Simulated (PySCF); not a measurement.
**Geometry relaxation, with input and output: CH$_{5}$BO$_{3}$Zn**

CH$_{5}$BO$_{3}$Zn, computed with PBE0-D3(BJ)/def2-SVP geometry optimisation, gas phase (PySCF 2.14.0).

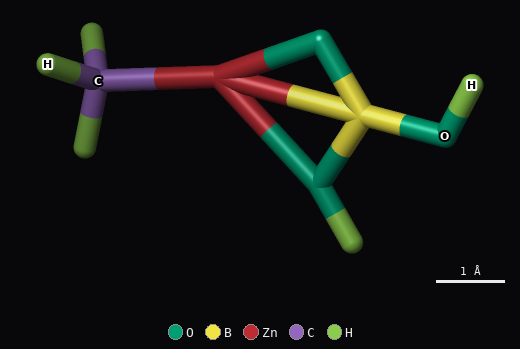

Figure 1. The starting structure (stick view, seen at a tilt). Sticks mark near contacts.

**Summary**

| quantity | value |
| --- | --- |
| outcome | converged |
| total energy | −2070.184853 hartree |
| dipole moment | 0.65 D |
| point group | Cs |
| hardware | 1 CPU thread, shared host |
| wall time | 2.4 min |
| peak memory | 0.69 GiB |

**Input**
```
{"job": {"xc": "PBE0", "basis": "def2-SVP", "d3": "d3bj", "grid": 2, "kind": "geom", "shake": 0.01}, "charge": 0, "multiplicity": 1}
O      1.448080     0.237416     2.785627
B      0.697422     0.200154     1.628582
O      1.395376    -0.023642     0.414112
O     -0.560774     0.327035     1.457856
Zn    -0.651588     0.066537    -0.378623
C     -1.302521    -0.234623    -2.234169
H      0.900142     0.412092     3.557507
H      2.382172    -0.103153     0.520334
H     -1.976065    -1.079676    -2.249500
H     -1.827140     0.619737    -2.612991
H     -0.472418    -0.450376    -2.878436
```

The first line tells a small driver script what to run in PySCF; the rest is the geometry in Å.

Command:
```bash
OMP_NUM_THREADS=1 python <driver script> task.json out
```

**Log**
```
step   0  E = -2070.17705850  max force = 0.057863
step   1  E = -2070.18309569  max force = 0.017307
step   2  E = -2070.18408138  max force = 0.004824
step   3  E = -2070.18433786  max force = 0.003966
step   4  E = -2070.18445953  max force = 0.003387
step   5  E = -2070.18455373  max force = 0.002286
step   6  E = -2070.18467896  max force = 0.002217
step   7  E = -2070.18475169  max force = 0.001906
step   8  E = -2070.18478692  max force = 0.001136
step   9  E = -2070.18480164  max force = 0.000889
step  10  E = -2070.18481157  max force = 0.000738
step  11  E = -2070.18482393  max force = 0.000685
step  12  E = -2070.18483788  max force = 0.000763
step  13  E = -2070.18484830  max force = 0.000589
step  14  E = -2070.18485267  max force = 0.000311
optimisation converged
```

**Trajectory as extended XYZ (Å, eV, eV/Å), 15 frames, from step=0 to step=14**
```
11
Properties=species:S:1:pos:R:3:forces:R:3 step=0 energy=-56332.38707
O     1.4481    0.2374    2.7856   -0.1381   0.0211  -0.3332
B     0.6974    0.2001    1.6286    2.7853  -0.2503   0.7190
O     1.3954   -0.0236    0.4141    2.1934  -0.1607   0.3115
O    -0.5608    0.3270    1.4579   -2.9754   0.3836   0.1891
Zn   -0.6516    0.0665   -0.3786   -0.5317  -0.1624  -1.1044
C    -1.3025   -0.2346   -2.2342    0.3999  -0.0001   1.5795
H     0.9001    0.4121    3.5575   -0.0356  -0.0261  -0.1018
H     2.3822   -0.1032    0.5203   -1.5485   0.0863  -0.3018
H    -1.9761   -1.0797   -2.2495   -0.4457  -0.5647   0.0045
H    -1.8271    0.6197   -2.6130   -0.4846   0.8581  -0.3403
H    -0.4724   -0.4504   -2.8784    0.7809  -0.1849  -0.6220
11
Properties=species:S:1:pos:R:3:forces:R:3 step=1 energy=-56332.55135
O     1.3334    0.2189    2.8241    0.1563   0.0247   0.2522
B     0.6324    0.1432    1.6612   -0.0656  -0.0014  -0.2551
O     1.3557   -0.0959    0.4771   -0.7709   0.0501  -0.0754
O    -0.6812    0.2694    1.4881   -0.2233  -0.1193  -0.5307
Zn   -0.7971    0.0008   -0.3856    0.2773   0.2402   0.7699
C    -1.1450   -0.1592   -2.2600   -0.3245  -0.1413  -0.2536
H     0.7461    0.3918    3.5661   -0.0201  -0.0056  -0.0139
H     2.2925   -0.1846    0.5701    0.8900  -0.0877   0.0993
H    -1.8265   -1.0106   -2.4231    0.0131   0.0260  -0.0986
H    -1.6421    0.7397   -2.6592    0.0356  -0.0135   0.0127
H    -0.2322   -0.3413   -2.8478    0.0322   0.0278   0.0931
11
Properties=species:S:1:pos:R:3:forces:R:3 step=2 energy=-56332.57817
O     1.3329    0.2201    2.8303   -0.0233   0.0245   0.0556
B     0.6340    0.1440    1.6595    0.1288  -0.0288  -0.0752
O     1.3699   -0.0969    0.4824    0.1653  -0.0265   0.0201
O    -0.6812    0.2663    1.4778   -0.0391  -0.0718  -0.2480
Zn   -0.7898    0.0054   -0.3753    0.0841   0.1255   0.1651
C    -1.1609   -0.1621   -2.2648   -0.2101  -0.0949   0.0218
H     0.7383    0.3910    3.5668   -0.0146  -0.0025   0.0056
H     2.3250   -0.1886    0.5819   -0.1853   0.0229   0.0381
H    -1.8413   -1.0102   -2.4464    0.0254   0.0139  -0.0305
H    -1.6510    0.7409   -2.6608    0.0294   0.0199   0.0090
H    -0.2398   -0.3377   -2.8402    0.0393   0.0179   0.0385
11
Properties=species:S:1:pos:R:3:forces:R:3 step=3 energy=-56332.58515
O     1.3270    0.2210    2.8375   -0.0154   0.0113  -0.0631
B     0.6462    0.1421    1.6539    0.0536  -0.0250   0.0400
O     1.3851   -0.0986    0.4803    0.2040  -0.0144   0.0817
O    -0.6691    0.2609    1.4641   -0.0143  -0.0260  -0.0564
Zn   -0.7787    0.0089   -0.3751   -0.0378   0.0560  -0.0790
C    -1.1736   -0.1634   -2.2625   -0.1027  -0.0421   0.0745
H     0.7173    0.3898    3.5625   -0.0073  -0.0048  -0.0114
H     2.3386   -0.1908    0.5881   -0.1350   0.0171   0.0198
H    -1.8524   -1.0095   -2.4542    0.0190   0.0027  -0.0006
H    -1.6575    0.7451   -2.6528    0.0188   0.0170  -0.0019
H    -0.2468   -0.3333   -2.8308    0.0171   0.0082  -0.0035
11
Properties=species:S:1:pos:R:3:forces:R:3 step=4 energy=-56332.58846
O     1.3252    0.2193    2.8357   -0.0518   0.0232   0.0020
B     0.6520    0.1399    1.6489    0.0688  -0.0368   0.0313
O     1.4041   -0.0997    0.4866    0.0671  -0.0069  -0.0087
O    -0.6630    0.2564    1.4498    0.0345   0.0028   0.0748
Zn   -0.7713    0.0135   -0.3805   -0.1049   0.0086  -0.1742
C    -1.1863   -0.1634   -2.2611   -0.0006   0.0092   0.0479
H     0.7066    0.3856    3.5537    0.0063  -0.0016   0.0160
H     2.3535   -0.1913    0.6096   -0.0146   0.0069   0.0294
H    -1.8635   -1.0086   -2.4573    0.0023  -0.0065   0.0142
H    -1.6646    0.7499   -2.6472    0.0021   0.0026  -0.0076
H    -0.2567   -0.3292   -2.8272   -0.0092  -0.0016  -0.0250
11
Properties=species:S:1:pos:R:3:forces:R:3 step=5 energy=-56332.59102
O     1.3198    0.2180    2.8421    0.0001   0.0143   0.0104
B     0.6639    0.1361    1.6463    0.0001  -0.0222   0.0469
O     1.4249   -0.1010    0.4909    0.0242  -0.0005   0.0073
O    -0.6504    0.2517    1.4402    0.0160   0.0067   0.0397
Zn   -0.7636    0.0177   -0.3895   -0.1175  -0.0041  -0.1098
C    -1.1981   -0.1613   -2.2626    0.0628   0.0357  -0.0022
H     0.6907    0.3817    3.5519    0.0103  -0.0035  -0.0029
H     2.3712   -0.1919    0.6284    0.0542  -0.0007   0.0199
H    -1.8751   -1.0069   -2.4552   -0.0141  -0.0085   0.0191
H    -1.6752    0.7541   -2.6456   -0.0141  -0.0096  -0.0044
H    -0.2721   -0.3260   -2.8359   -0.0220  -0.0077  -0.0240
11
Properties=species:S:1:pos:R:3:forces:R:3 step=6 energy=-56332.59443
O     1.3154    0.2139    2.8529    0.0106   0.0046   0.0285
B     0.6801    0.1295    1.6462   -0.0279  -0.0040   0.0095
O     1.4609   -0.1025    0.5054   -0.0149  -0.0023  -0.0005
O    -0.6322    0.2444    1.4235    0.0060   0.0048  -0.0110
Zn   -0.7538    0.0258   -0.4073   -0.0979  -0.0099   0.0127
C    -1.2167   -0.1556   -2.2708    0.1140   0.0472  -0.0642
H     0.6744    0.3734    3.5528    0.0075  -0.0014  -0.0041
H     2.4026   -0.1917    0.6702    0.0895  -0.0046   0.0066
H    -1.8955   -1.0026   -2.4491   -0.0293  -0.0037   0.0213
H    -1.6969    0.7598   -2.6500   -0.0322  -0.0185   0.0075
H    -0.3023   -0.3221   -2.8628   -0.0254  -0.0124  -0.0063
11
Properties=species:S:1:pos:R:3:forces:R:3 step=7 energy=-56332.59641
O     1.3109    0.2099    2.8631    0.0114  -0.0056   0.0196
B     0.6932    0.1238    1.6466   -0.0059   0.0101  -0.0123
O     1.4923   -0.1043    0.5186   -0.0063  -0.0061   0.0208
O    -0.6173    0.2387    1.4098    0.0045  -0.0018  -0.0555
Zn   -0.7468    0.0323   -0.4212   -0.0733  -0.0072   0.0692
C    -1.2294   -0.1493   -2.2797    0.0980   0.0293  -0.0697
H     0.6605    0.3663    3.5547    0.0007   0.0007  -0.0056
H     2.4312   -0.1916    0.7043    0.0397   0.0007  -0.0046
H    -1.9123   -0.9972   -2.4399   -0.0244   0.0033   0.0158
H    -1.7179    0.7635   -2.6547   -0.0296  -0.0136   0.0148
H    -0.3284   -0.3200   -2.8903   -0.0149  -0.0097   0.0074
11
Properties=species:S:1:pos:R:3:forces:R:3 step=8 energy=-56332.59737
O     1.3077    0.2069    2.8701   -0.0011  -0.0100   0.0058
B     0.7028    0.1199    1.6465    0.0199   0.0147  -0.0223
O     1.5148   -0.1062    0.5285    0.0141  -0.0097   0.0252
O    -0.6062    0.2347    1.3985    0.0027  -0.0013  -0.0444
Zn   -0.7433    0.0364   -0.4302   -0.0552  -0.0058   0.0584
C    -1.2369   -0.1442   -2.2868    0.0520   0.0075  -0.0379
H     0.6499    0.3615    3.5549   -0.0030   0.0024  -0.0017
H     2.4519   -0.1915    0.7279   -0.0021   0.0048  -0.0093
H    -1.9243   -0.9919   -2.4314   -0.0101   0.0050   0.0054
H    -1.7342    0.7659   -2.6566   -0.0138  -0.0038   0.0116
H    -0.3463   -0.3191   -2.9104   -0.0032  -0.0038   0.0092
11
Properties=species:S:1:pos:R:3:forces:R:3 step=9 energy=-56332.59777
O     1.3054    0.2055    2.8732   -0.0046  -0.0095   0.0002
B     0.7086    0.1179    1.6454    0.0303   0.0124  -0.0150
O     1.5272   -0.1081    0.5334    0.0174  -0.0090   0.0183
O    -0.5998    0.2326    1.3921    0.0031   0.0011  -0.0244
Zn   -0.7433    0.0376   -0.4335   -0.0457  -0.0059   0.0271
C    -1.2400   -0.1416   -2.2899    0.0117  -0.0048  -0.0049
H     0.6425    0.3599    3.5532   -0.0025   0.0027  -0.0004
H     2.4634   -0.1915    0.7385   -0.0165   0.0059  -0.0054
H    -1.9307   -0.9883   -2.4266    0.0016   0.0025  -0.0033
H    -1.7427    0.7672   -2.6553    0.0015   0.0031   0.0034
H    -0.3545   -0.3189   -2.9193    0.0035   0.0014   0.0045
11
Properties=species:S:1:pos:R:3:forces:R:3 step=10 energy=-56332.59804
O     1.3045    0.2050    2.8743   -0.0063  -0.0062  -0.0020
B     0.7122    0.1171    1.6442    0.0259   0.0069  -0.0048
O     1.5335   -0.1102    0.5355    0.0168  -0.0071   0.0032
O    -0.5962    0.2317    1.3886    0.0034   0.0043  -0.0015
Zn   -0.7464    0.0369   -0.4339   -0.0380  -0.0064  -0.0009
C    -1.2416   -0.1406   -2.2910   -0.0153  -0.0089   0.0178
H     0.6385    0.3604    3.5510   -0.0004   0.0024   0.0008
H     2.4694   -0.1914    0.7425   -0.0131   0.0047   0.0012
H    -1.9342   -0.9862   -2.4256    0.0088  -0.0007  -0.0085
H    -1.7463    0.7683   -2.6532    0.0117   0.0062  -0.0046
H    -0.3573   -0.3187   -2.9213    0.0065   0.0047  -0.0005
11
Properties=species:S:1:pos:R:3:forces:R:3 step=11 energy=-56332.59838
O     1.3045    0.2052    2.8743   -0.0053  -0.0005  -0.0024
B     0.7159    0.1166    1.6423    0.0126  -0.0013   0.0091
O     1.5384   -0.1133    0.5366    0.0115  -0.0032  -0.0162
O    -0.5930    0.2311    1.3865    0.0059   0.0064   0.0186
Zn   -0.7538    0.0344   -0.4323   -0.0277  -0.0060  -0.0257
C    -1.2435   -0.1405   -2.2908   -0.0352  -0.0078   0.0333
H     0.6359    0.3627    3.5480    0.0023   0.0015   0.0013
H     2.4742   -0.1912    0.7444   -0.0032   0.0021   0.0100
H    -1.9374   -0.9845   -2.4284    0.0134  -0.0041  -0.0113
H    -1.7476    0.7697   -2.6507    0.0184   0.0068  -0.0119
H    -0.3576   -0.3180   -2.9188    0.0075   0.0062  -0.0047
11
Properties=species:S:1:pos:R:3:forces:R:3 step=12 energy=-56332.59876
O     1.3057    0.2061    2.8735   -0.0021   0.0061  -0.0014
B     0.7198    0.1159    1.6403   -0.0076  -0.0094   0.0172
O     1.5426   -0.1176    0.5371    0.0062   0.0013  -0.0315
O    -0.5900    0.2307    1.3855    0.0097   0.0057   0.0299
Zn   -0.7656    0.0303   -0.4292   -0.0146  -0.0039  -0.0357
C    -1.2466   -0.1410   -2.2898   -0.0392  -0.0011   0.0340
H     0.6354    0.3669    3.5447    0.0037   0.0003   0.0017
H     2.4782   -0.1909    0.7460    0.0072  -0.0016   0.0165
H    -1.9405   -0.9835   -2.4358    0.0130  -0.0061  -0.0100
H    -1.7467    0.7717   -2.6491    0.0175   0.0043  -0.0147
H    -0.3561   -0.3164   -2.9119    0.0062   0.0044  -0.0059
11
Properties=species:S:1:pos:R:3:forces:R:3 step=13 energy=-56332.59904
O     1.3074    0.2073    2.8725    0.0001   0.0092  -0.0008
B     0.7227    0.1150    1.6387   -0.0164  -0.0118   0.0165
O     1.5461   -0.1213    0.5374    0.0013   0.0046  -0.0303
O    -0.5879    0.2301    1.3854    0.0099   0.0013   0.0219
Zn   -0.7770    0.0267   -0.4268   -0.0042   0.0001  -0.0234
C    -1.2507   -0.1415   -2.2889   -0.0230   0.0068   0.0181
H     0.6368    0.3710    3.5427    0.0033  -0.0006   0.0006
H     2.4813   -0.1909    0.7494    0.0097  -0.0043   0.0156
H    -1.9429   -0.9833   -2.4449    0.0075  -0.0054  -0.0049
H    -1.7452    0.7736   -2.6501    0.0090   0.0000  -0.0101
H    -0.3547   -0.3143   -2.9042    0.0028   0.0000  -0.0031
11
Properties=species:S:1:pos:R:3:forces:R:3 step=14 energy=-56332.59916
O     1.3083    0.2081    2.8723    0.0017   0.0075  -0.0001
B     0.7240    0.1140    1.6383   -0.0131  -0.0080   0.0059
O     1.5487   -0.1228    0.5381    0.0008   0.0047  -0.0160
O    -0.5867    0.2292    1.3852    0.0065  -0.0030   0.0066
Zn   -0.7820    0.0256   -0.4265   -0.0009   0.0035  -0.0037
C    -1.2537   -0.1412   -2.2891   -0.0035   0.0080   0.0018
H     0.6379    0.3725    3.5424    0.0009  -0.0005   0.0003
H     2.4832   -0.1914    0.7541    0.0046  -0.0048   0.0085
H    -1.9440   -0.9835   -2.4499    0.0017  -0.0028  -0.0004
H    -1.7450    0.7745   -2.6528    0.0008  -0.0021  -0.0033
H    -0.3548   -0.3128   -2.9009    0.0005  -0.0025   0.0002
```

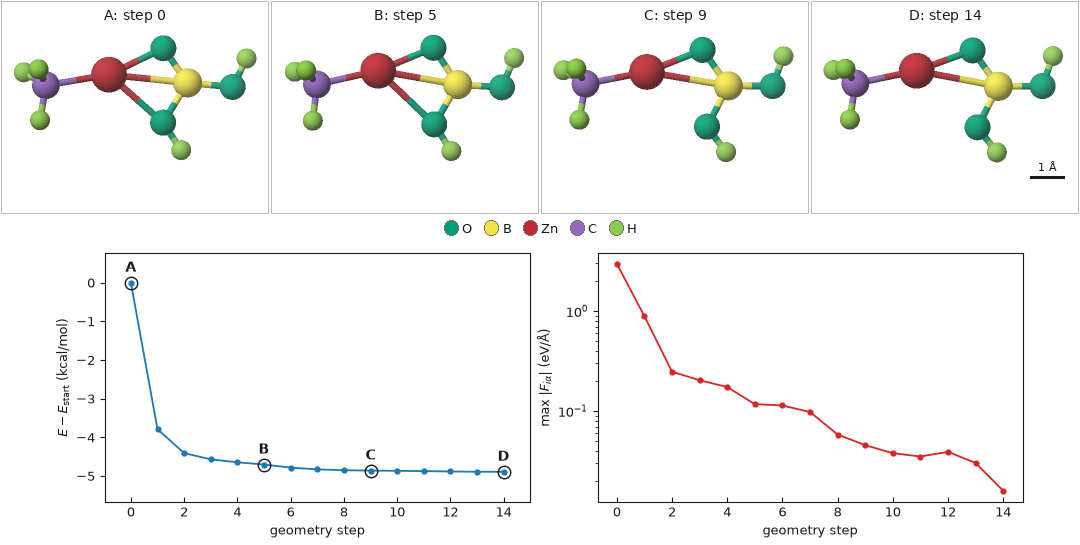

Figure 2. Frames of the relaxation (ball-and-stick view, seen at a tilt) above the curves, on which the letters mark them (steps are counted from 0).

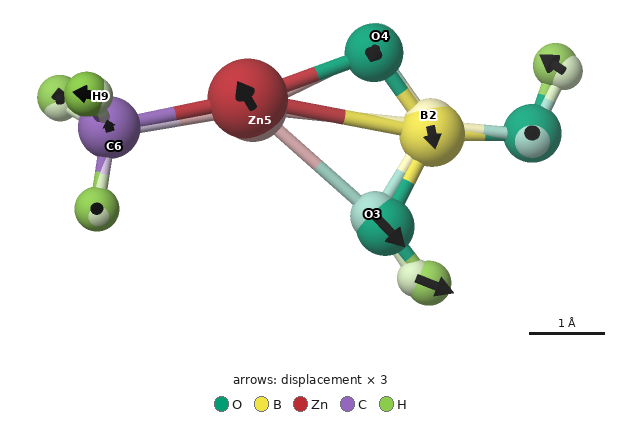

Figure 3. Start (faint) and end (solid) with the displacements as black arrows, magnified 3 times (ball-and-stick view, seen at a tilt). The two geometries are laid on each other by the best rigid fit. After 14 geometry steps the energy has fallen by 4.89 kcal/mol. The largest force component goes from 3 to 0.016 eV/Å. O3 moves most after the best rigid fit: 0.19 Å. By element the largest moves are O 0.19 Å, H 0.18 Å, Zn 0.17 Å, B 0.11 Å, C 0.06 Å. Distances before and after: O3–Zn5 2.197 → 2.527 Å, B2–Zn5 2.422 → 2.557 Å, B2–O4 1.276 → 1.340 Å, Zn5–C6 1.989 → 1.929 Å. Among the angles that change: O3–B2–Zn5 63.6° → 72.9°, O1–B2–Zn5 178.1° → 169.1°, O4–Zn5–C6 163.7° → 171.9°. (Atoms are counted from 1 in the order of the input.)

Hardware used: one thread of AMD EPYC 7R43. The machine was shared with other jobs.
